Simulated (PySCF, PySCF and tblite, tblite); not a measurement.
# C4H7N: telling isomers apart by computed NMR, part 4 of 4

PySCF and tblite. Atoms count from 0.

### Step 18. Shieldings, isomer A, conformer 2: BHandHLYP/pcSseg-1 in acetone

Job settings and geometry (Å):

```
{"job": {"xc": "BHandHLYP", "basis": "pcSseg-1", "solvent": "acetone", "kind": "nmr", "pop": false}, "charge": 0, "multiplicity": 1}
C      2.362442    -0.587410    -0.003600
C      1.212089    -0.446523    -0.300321
C     -0.199207    -0.249529    -0.599812
C     -0.583771     1.211852    -0.303188
N     -0.981521    -1.232400     0.139906
H      3.376479    -0.720808     0.229811
H     -0.357502    -0.452736    -1.668358
H      0.031628     1.891007    -0.888069
H     -0.434053     1.432234     0.752953
H     -1.629999     1.382840    -0.553375
H     -1.970769    -1.101134    -0.041261
H     -0.824616    -1.128078     1.137090
```

What it wrote:

```text
coarse grid: 9752 points
cycle   1  E = -211.0966445072  dE =  6.410e-01  |g| = 3.807e-01  |ddm| = 3.079e+00
cycle   2  E = -211.1187110539  dE = -2.207e-02  |g| = 2.684e-01  |ddm| = 6.400e-01
cycle   3  E = -211.1334493459  dE = -1.474e-02  |g| = 5.111e-02  |ddm| = 1.983e-01
cycle   4  E = -211.1338760313  dE = -4.267e-04  |g| = 2.740e-02  |ddm| = 6.050e-02
cycle   5  E = -211.1340501913  dE = -1.742e-04  |g| = 6.599e-03  |ddm| = 2.235e-02
cycle   6  E = -211.1340598279  dE = -9.637e-06  |g| = 1.881e-03  |ddm| = 6.225e-03
final grid: 93432 points
cycle   7  E = -211.1608870561  dE = -1.289e-05  |g| = 3.644e-03  |ddm| = 1.692e-02
cycle   8  E = -211.1608865343  dE =  5.218e-07  |g| = 3.953e-03  |ddm| = 5.433e-03
cycle   9  E = -211.1608900352  dE = -3.501e-06  |g| = 5.260e-04  |ddm| = 2.791e-03
cycle  10  E = -211.1608900958  dE = -6.064e-08  |g| = 1.506e-04  |ddm| = 4.028e-04
cycle  11  E = -211.1608901013  dE = -5.441e-09  |g| = 3.704e-05  |ddm| = 1.345e-04
cycle  12  E = -211.1608901016  dE = -3.564e-10  |g| = 8.544e-06  |ddm| = 3.748e-05
converged SCF energy = -211.1608901016

GIAO shielding tensors (ppm)
atom      isotropic    diamagn.    paramagn.     s11        s22        s33       span
  0 C      109.209     257.541    -148.332     38.249     45.161    244.218    205.969
  1 C       92.937     264.685    -171.747    -15.371     -8.820    303.003    318.373
  2 C      145.584     239.507     -93.923    129.151    144.540    163.061     33.910
  3 C      155.158     247.093     -91.935    133.604    147.149    184.721     51.117
  4 N      217.277     316.494     -99.217    179.439    222.768    249.624     70.185
  5 H       29.714      33.345      -3.631     24.594     24.665     39.883     15.289
  6 H       28.147      27.488       0.659     25.115     25.974     33.351      8.236
  7 H       30.418      29.457       0.962     26.309     28.272     36.674     10.365
  8 H       30.511      30.274       0.237     27.905     29.055     34.572      6.667
  9 H       30.422      29.910       0.512     26.769     27.981     36.516      9.746
 10 H       30.689      30.942      -0.254     23.921     27.124     41.020     17.099
 11 H       30.799      31.748      -0.949     25.095     28.726     38.575     13.480
```

Run time: 13 s. Hardware: 1 thread of Intel Xeon Platinum 8488C, shared host.

This run: HOMO -8.44 eV, LUMO 1.94 eV; dipole 2.16 D.

### Step 19. Shieldings, isomer A, conformer 3: BHandHLYP/pcSseg-1 in acetone

Job settings and geometry (Å):

```
{"job": {"xc": "BHandHLYP", "basis": "pcSseg-1", "solvent": "acetone", "kind": "nmr", "pop": false}, "charge": 0, "multiplicity": 1}
C      2.421389    -0.067695    -0.232721
C      1.229671    -0.170338    -0.213411
C     -0.218301    -0.322805    -0.181619
C     -0.891437     1.036616    -0.388972
N     -0.612061    -0.856771     1.119395
H      3.464982     0.036092    -0.255316
H     -0.498525    -0.992253    -1.022150
H     -0.562657     1.482177    -1.324465
H     -0.629495     1.697360     0.432893
H     -1.972908     0.919415    -0.413595
H     -0.120520    -1.720874     1.318179
H     -1.608940    -1.041610     1.135755
```

What it wrote:

```text
coarse grid: 9752 points
cycle   1  E = -211.0965553960  dE =  6.448e-01  |g| = 3.819e-01  |ddm| = 3.100e+00
cycle   2  E = -211.1181103776  dE = -2.155e-02  |g| = 2.739e-01  |ddm| = 6.342e-01
cycle   3  E = -211.1335580470  dE = -1.545e-02  |g| = 5.023e-02  |ddm| = 2.057e-01
cycle   4  E = -211.1339699802  dE = -4.119e-04  |g| = 2.685e-02  |ddm| = 5.959e-02
cycle   5  E = -211.1341359623  dE = -1.660e-04  |g| = 6.534e-03  |ddm| = 2.183e-02
cycle   6  E = -211.1341453877  dE = -9.425e-06  |g| = 1.894e-03  |ddm| = 6.163e-03
final grid: 93432 points
cycle   7  E = -211.1606597121  dE = -1.265e-05  |g| = 3.807e-03  |ddm| = 1.790e-02
cycle   8  E = -211.1606590141  dE =  6.980e-07  |g| = 4.206e-03  |ddm| = 5.752e-03
cycle   9  E = -211.1606630023  dE = -3.988e-06  |g| = 5.404e-04  |ddm| = 3.045e-03
cycle  10  E = -211.1606630667  dE = -6.438e-08  |g| = 1.528e-04  |ddm| = 4.088e-04
cycle  11  E = -211.1606630721  dE = -5.450e-09  |g| = 3.806e-05  |ddm| = 1.451e-04
cycle  12  E = -211.1606630725  dE = -3.815e-10  |g| = 8.262e-06  |ddm| = 3.855e-05
converged SCF energy = -211.1606630725

GIAO shielding tensors (ppm)
atom      isotropic    diamagn.    paramagn.     s11        s22        s33       span
  0 C      109.374     257.399    -148.025     40.405     42.881    244.836    204.430
  1 C       92.525     264.889    -172.364    -16.597     -8.763    302.937    319.534
  2 C      146.618     237.584     -90.965    137.161    139.661    163.033     25.872
  3 C      159.849     245.492     -85.643    142.759    151.482    185.306     42.547
  4 N      219.952     315.148     -95.196    171.783    234.915    253.159     81.376
  5 H       29.735      33.383      -3.648     24.571     24.704     39.931     15.360
  6 H       27.695      28.039      -0.345     23.999     25.860     33.226      9.227
  7 H       30.461      28.861       1.600     26.348     28.418     36.616     10.269
  8 H       30.531      29.170       1.361     27.628     28.806     35.159      7.531
  9 H       30.486      29.287       1.199     26.364     28.137     36.956     10.592
 10 H       30.468      30.467       0.001     23.332     27.863     40.208     16.876
 11 H       30.711      30.587       0.124     23.396     27.702     41.036     17.640
```

Wall time 12 s (1 thread of Intel Xeon Platinum 8488C, shared host).

Key values: HOMO -8.45 eV, LUMO 1.96 eV; dipole 2.01 D.

### Step 20. Averages, isomer A: properties at BHandHLYP/pcSseg-1 in acetone

Job settings and geometry (Å):

```
{"job": {"study": "conf", "smiles": "C#C[C@H](C)N", "search": {"seed": 7956, "n_embed": 60, "ff_keep": 14, "window": 2.5, "nmax": 6, "temps": [250, 298.15, 350], "t_ref": 298.15, "order": 0.002}, "level": {"nmr": {"xc": "BHandHLYP", "basis": "pcSseg-1", "solvent": "acetone"}, "change": "BHandHLYP/pcSseg-1; solvent acetone"}, "kind": "conf"}, "charge": 0, "multiplicity": 1}
C      1.147312     1.975703     0.582548
C      0.776661     0.910201     0.181250
C      0.283693    -0.417276    -0.179453
C     -0.960543    -0.292935    -1.060824
N     -0.031678    -1.234929     0.988907
H      1.485636     2.919400     0.893038
H      1.072223    -0.943080    -0.735690
H     -1.330202    -1.285227    -1.304446
H     -0.722545     0.239512    -1.978198
H     -1.740758     0.252438    -0.533212
H      0.783828    -1.334284     1.584085
H     -0.762426    -0.790209     1.535967
```

What it wrote:

```text
conformer  sym    E(xTB)   E(DFT)   G(298.15 K)  weight  dipole/D
    1     C1      0.000    0.000    0.000   0.7042    0.892
    2     C1      1.020    0.975    0.936   0.1452    2.160
    3     C1      2.087    1.174    0.914   0.1506    2.006

mean shielding (ppm) by class
class atoms           250 K   298.15 K      350 K
  0 C  0            109.066    109.084      109.1
  1 C  1              91.47     91.568     91.652
  2 C  2            146.655    146.614    146.579
  3 C  3            159.867    159.691    159.541
  4 N  4            211.043    211.641     212.16
  5 H  5             29.631     29.638     29.645
  6 H  6             28.233     28.208     28.185
  7 H  7,8,9         30.467     30.468     30.468
  8 H  10,11         30.493     30.506     30.517
```

It took 38 s on 1 thread of Intel Xeon Platinum 8488C, shared host. This counts the runs that the step sums up.

Against the first level, at 298 K (shieldings, ppm; largest changes first):

| atoms | PBE0/pcSseg-1 in chloroform | BHandHLYP/pcSseg-1 in acetone | change |
| --- | --- | --- | --- |
| N4 | 208.6 | 211.6 | +3.0 |
| C3 | 160.9 | 159.7 | -1.2 |
| C2 | 145.4 | 146.6 | +1.2 |
| C0 | 110.2 | 109.1 | -1.1 |
| H6 | 27.99 | 28.21 | +0.22 |
| C1 | 91.4 | 91.6 | +0.2 |
| H7, H8, H9 | 30.32 | 30.47 | +0.15 |
| H10, H11 | 30.47 | 30.51 | +0.04 |
| H5 | 29.66 | 29.64 | -0.02 |

Weights: from PBE0/pcSseg-1 in chloroform energies 1: 85 %, 2: 7 %, 3: 8 %; from BHandHLYP/pcSseg-1 in acetone energies 1: 70 %, 2: 15 %, 3: 15 % (with a dispersion term where the level has one and the same thermal terms, so they don't follow from the SCF energies alone). Times: 49 s and 38 s.

### Step 21. Assigning the signals

Job settings and geometry (Å):

```
{"job": {"study": "set", "relation": "constitutional isomers", "members": [{"smiles": "[CH:1]#[C:2][C@H:3]([CH3:4])[NH2:5]"}, {"smiles": "[CH3:1][CH2:2][CH2:3][C:4]#[N:5]"}, {"smiles": "[C-:1]#[N+:2][CH:3]([CH3:4])[CH3:5]"}, {"smiles": "[CH3:1][CH:2]([CH3:3])[C:4]#[N:5]"}], "charge": 0, "search": {"seed": 7956, "n_embed": 60, "ff_keep": 14, "window": 2.5, "nmax": 6, "temps": [250, 298.15, 350], "t_ref": 298.15, "order": 0.002}, "level": {"nmr": {"xc": "PBE0", "basis": "pcSseg-1", "solvent": "chloroform"}}, "dp4": {"C": [1.5, 10], "H": [0.12, 10]}, "second_levels": [{"nmr": {"xc": "BHandHLYP", "basis": "pcSseg-1", "solvent": "acetone"}, "wide": true, "change": "BHandHLYP/pcSseg-1; solvent acetone"}], "kind": "set"}, "charge": 0, "multiplicity": 1}
C      1.147312     1.975703     0.582548
C      0.776661     0.910201     0.181250
C      0.283693    -0.417276    -0.179453
C     -0.960543    -0.292935    -1.060824
N     -0.031678    -1.234929     0.988907
H      1.485636     2.919400     0.893038
H      1.072223    -0.943080    -0.735690
H     -1.330202    -1.285227    -1.304446
H     -0.722545     0.239512    -1.978198
H     -1.740758     0.252438    -0.533212
H      0.783828    -1.334284     1.584085
H     -0.762426    -0.790209     1.535967
```

What it wrote:

```text
isomer  G rel   conformers  SMILES
A    40.876      3   C#C[C@H](C)N
B     0.000      2   CCCC#N
C    20.489      1   [C-]#[N+]C(C)C
D     0.068      1   CC(C)C#N

signals of isomer A at the second level: probabilities [1.0, 0.0, 0.0, 0.0]
```

The 4 candidates (constitutional isomers), with energies and dipoles from their ensembles above, at 298 K; shieldings at PBE0/pcSseg-1 in chloroform:

```csv
isomer,SMILES,conformers,ΔE,ΔG,μ rms (D)
A,C#C[C@H](C)N,3,41.88,40.88,1.03
B,CCCC#N,2,0.33,0.00,4.86
C,[C-]#[N+]C(C)C,1,20.73,20.49,4.63
D,CC(C)C#N,1,0.00,0.07,4.86
```

Energies in kcal/mol.

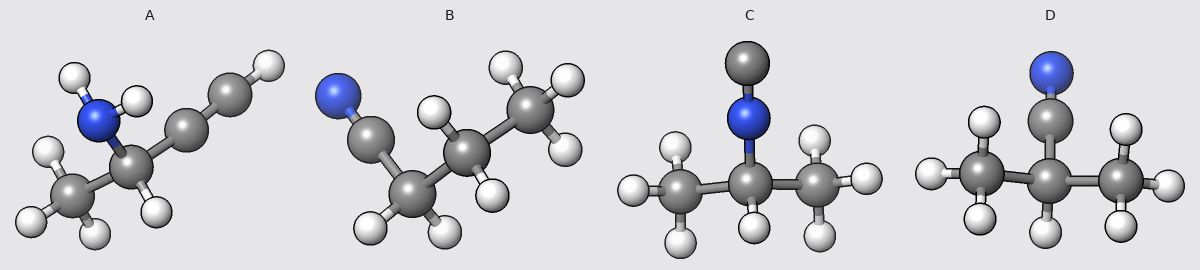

The leading conformer of each candidate.

The signals of isomer A, computed at a second level (BHandHLYP/pcSseg-1 in acetone), stand in for a spectrum. The test takes 4 C values. Each candidate's shieldings are matched to them as sorted lists by a straight-line fit, or by a shift alone where signals are few or close (slope 1; a small slope inflates the errors), and the errors are weighed by Student-t tails (C: width 1.5 ppm).

```csv
candidate,C slope,C mean error,C largest,P(C),P(all)
A,1.00,0.9,1.5,100.0,100.0
B,1.34,17.7,34.6,0.0,0.0
C,1.81,16.8,30.7,0.0,0.0
D,1.30,19.8,38.6,0.0,0.0
```

Errors in ppm, probabilities in per cent.

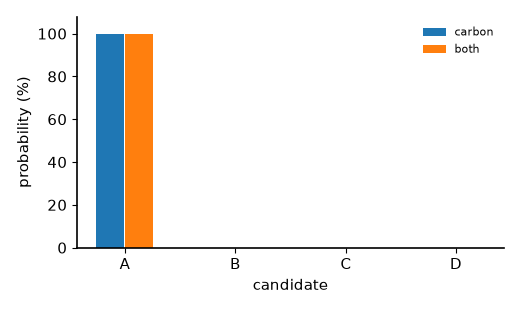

Probabilities for the signals of isomer A.

### Step 22. Results

This closing draws on all 4 parts.

| quantity | value |
| --- | --- |
| conformers, isomer A | 3; the first in weight is no. 1 (C1), 85 % at 298 K |
| root-mean-square dipole, isomer A | 1.03 D |
| averaged ¹³C shifts, isomer A (PBE0/pcSseg-1 in chloroform) | 96.2, 77.4, 42.2, 26.7 ppm |
| averaged ¹H shifts, isomer A (PBE0/pcSseg-1 in chloroform) | 3.71, 2.04, 1.38, 1.23 ppm |
| conformers, isomer B | 2; the first in weight is no. 1 (C1), 67 % at 298 K |
| root-mean-square dipole, isomer B | 4.86 D |
| averaged ¹³C shifts, isomer B (PBE0/pcSseg-1 in chloroform) | 129.6, 24.9, 19.8, 16.3 ppm |
| averaged ¹H shifts, isomer B (PBE0/pcSseg-1 in chloroform) | 2.43, 1.74, 1.18 ppm |
| conformers, isomer C | 1; the first in weight is no. 1 (Cs), 100 % at 298 K |
| root-mean-square dipole, isomer C | 4.63 D |
| averaged ¹³C shifts, isomer C (PBE0/pcSseg-1 in chloroform) | 173.8, 44.7, 27.1 ppm |
| averaged ¹H shifts, isomer C (PBE0/pcSseg-1 in chloroform) | 3.84, 1.50 ppm |
| conformers, isomer D | 1; the first in weight is no. 1 (Cs), 100 % at 298 K |
| root-mean-square dipole, isomer D | 4.86 D |
| averaged ¹³C shifts, isomer D (PBE0/pcSseg-1 in chloroform) | 133.2, 22.8, 21.1 ppm |
| averaged ¹H shifts, isomer D (PBE0/pcSseg-1 in chloroform) | 2.70, 1.40 ppm |
| lowest in free energy | B, D, within 0.5 kcal/mol of one another |
| signals of A (BHandHLYP/pcSseg-1 in acetone) | best fit A, 100 % |

What this shows: Conformer 1 leads for isomer A with 85 % at 298 K, and its share goes from 90 % at 250 K to 79 % at 350 K. Among conformers of isomer A over 5 %, H6 differs by 0.72 ppm, while the average moves by 0.05 ppm from 250 to 350 K. Protons on O, N, S or Se exchange and bind to solvent, so their values hold for the lone molecule only. Conformer 1 leads for isomer B with 67 % at 298 K, and its share goes from 67 % at 250 K to 67 % at 350 K. Among conformers of isomer B over 5 %, H10, H11 differ by 0.19 ppm, while the average moves by 0.00 ppm from 250 to 350 K. The search found one conformer for isomer C in the window, so the averages are its own values. The search found one conformer for isomer D in the window, so the averages are its own values. Between PBE0/pcSseg-1 in chloroform and BHandHLYP/pcSseg-1 in acetone, N4 of isomer A changes most, by 3.0 ppm of raw shielding; the energies behind both averages, dispersion terms included where typed, rank the same conformer first. The test names the right isomer, A, with 100 %. The stand-in spectrum is computed, so it shares geometries and errors with the candidates; a measured one would test harder.
